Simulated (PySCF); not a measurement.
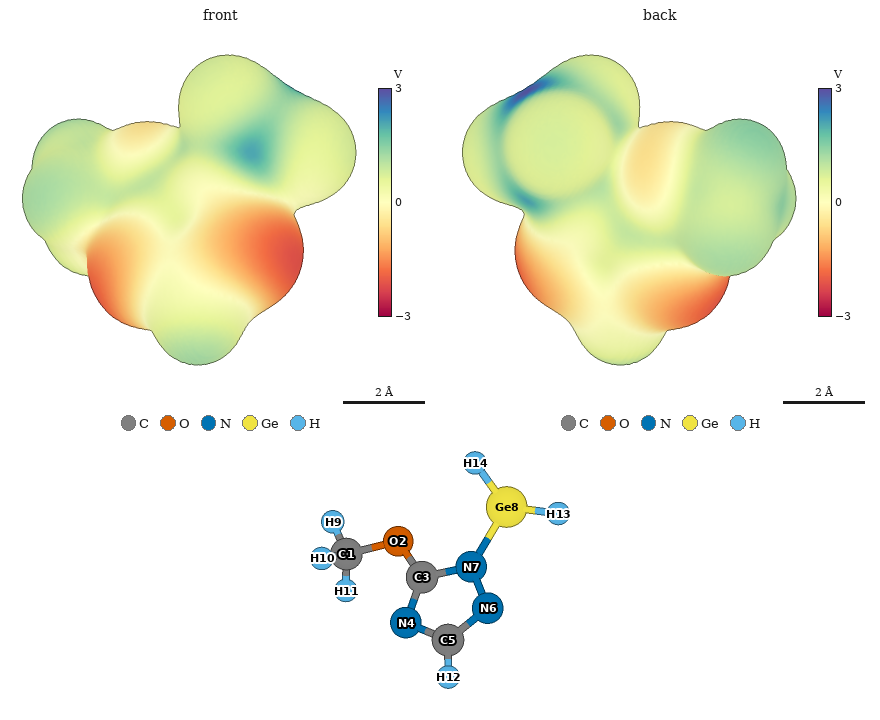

Figure. C$_{3}$H$_{7}$GeN$_{3}$O (SMILES COc1ncn[n]1[GeH3]). The electrostatic potential painted on the density surface at 0.004 e/bohr³, seen from the front and from behind; red is negative and blue positive. The bare structure is drawn below in the same view.

Geometry: GFN2-xTB.

The calculation used CAM-B3LYP/def2-SVPD, SCF density, gas phase in PySCF 2.14.0.

```yaml
atoms:
  - { symbol: C, position_ang: [-1.6352, 1.7396, 0.4766] }
  - { symbol: O, position_ang: [-0.3705, 1.1129, 0.3390] }
  - { symbol: C, position_ang: [-0.4135, -0.1488, -0.0781] }
  - { symbol: N, position_ang: [-1.4300, -0.9089, -0.3935] }
  - { symbol: C, position_ang: [-0.8176, -2.0693, -0.7392] }
  - { symbol: N, position_ang: [0.4829, -2.0452, -0.6491] }
  - { symbol: N, position_ang: [0.7605, -0.7898, -0.2166] }
  - { symbol: Ge, position_ang: [2.3914, -0.0434, 0.1302] }
  - { symbol: H, position_ang: [-1.4346, 2.7601, 0.7953] }
  - { symbol: H, position_ang: [-2.2382, 1.2181, 1.2228] }
  - { symbol: H, position_ang: [-2.1690, 1.7326, -0.4759] }
  - { symbol: H, position_ang: [-1.3662, -2.9311, -1.0591] }
  - { symbol: H, position_ang: [3.3629, -1.1283, -0.1609] }
  - { symbol: H, position_ang: [2.3632, 0.3736, 1.5632] }
  - { symbol: H, position_ang: [2.5095, 1.1358, -0.7765] }
```

**Which sites attract a positive test charge, and which a negative one?**

A positive charge is drawn to the negative regions and a negative charge to the positive ones. The most negative region (about −2.1 V) lies over N6, the most positive (about +2.7 V) over Ge8. N6 is a likely acceptor of a hydrogen bond.

Timing: the TDDFT CAM-B3LYP/def2-SVPD run behind this (15 atoms in its input) needed 3.2 min of wall time on one thread (processor not recorded).
